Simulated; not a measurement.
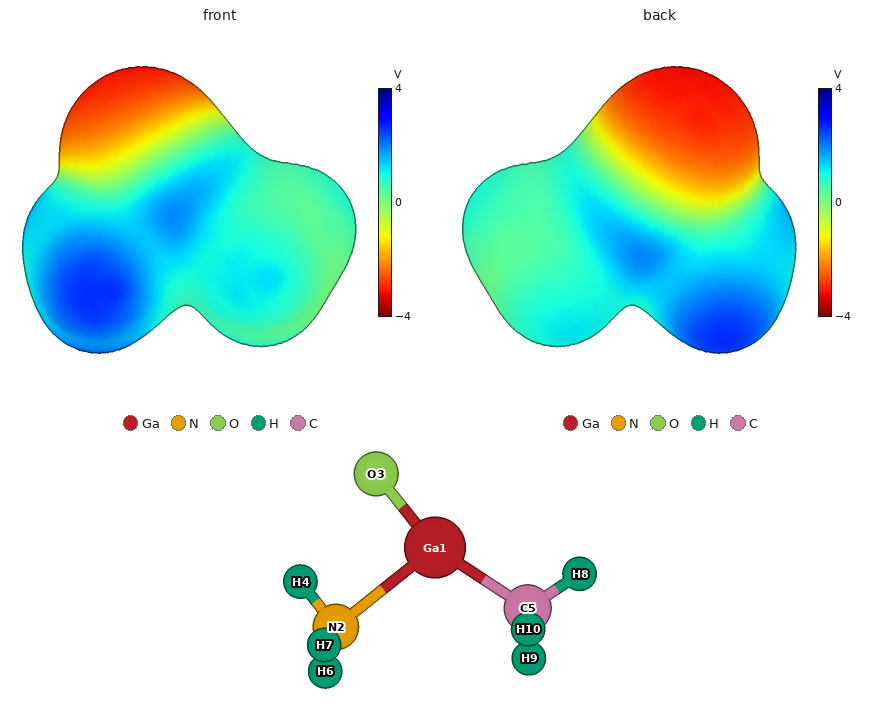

Figure. CH6GaNO. The molecular electrostatic potential painted on the density surface at 0.002 e/bohr³, seen from the front and from behind; the colour scale runs from red (negative) to blue (positive). The bare structure is drawn below in the same view.

The product side of a reaction path; geometry: PBE0-D4/def2-TZVP.

These are results of an electronic-structure code, RKS PBE0-D4/def2-TZVPP, not measurements.

Input

```
crystal:
  periodic: [false, false, false]
  atoms:
    - {symbol: Ga, position_ang: [-0.399627, -0.792258, -0.426241]}
    - {symbol: N, position_ang: [-0.243172, 1.400870, -0.784072]}
    - {symbol: O, position_ang: [-1.297931, -1.023360, -1.817948]}
    - {symbol: H, position_ang: [-0.792139, 1.250302, -1.632186]}
    - {symbol: C, position_ang: [0.562581, -1.129660, 1.226264]}
    - {symbol: H, position_ang: [-0.734514, 2.049677, -0.179644]}
    - {symbol: H, position_ang: [0.649459, 1.811821, -1.033154]}
    - {symbol: H, position_ang: [0.531976, -2.187879, 1.486198]}
    - {symbol: H, position_ang: [0.118140, -0.554862, 2.041022]}
    - {symbol: H, position_ang: [1.605326, -0.824451, 1.119761]}
basis:
  gaussian: {orbitals: def2-TZVPP}
hamiltonian: {xc: pbe0, dispersion: d4}
output: {orbitals: {seedname: orbitals}}
```

Run with:

```sh
dft run in.yaml --threads 4 --pin off --events-out ev --progress --plain --max-ram 9574MiB
```

> Where is the surface potential most negative and most positive?

The most negative region (about −3.2 V, or −74 kcal/mol for a unit charge) lies over O3, the most positive (about +2.6 V, or +60 kcal/mol for a unit charge) over H6 and H7. O3 is a likely acceptor of a hydrogen bond.

Timing: the PBE0-D4/def2-TZVPP run behind this (10 atoms in its input) needed 2.7 s (wall time) on 4 threads of Arm Neoverse V1. The host was shared, so the time is rough. The program was a development build.
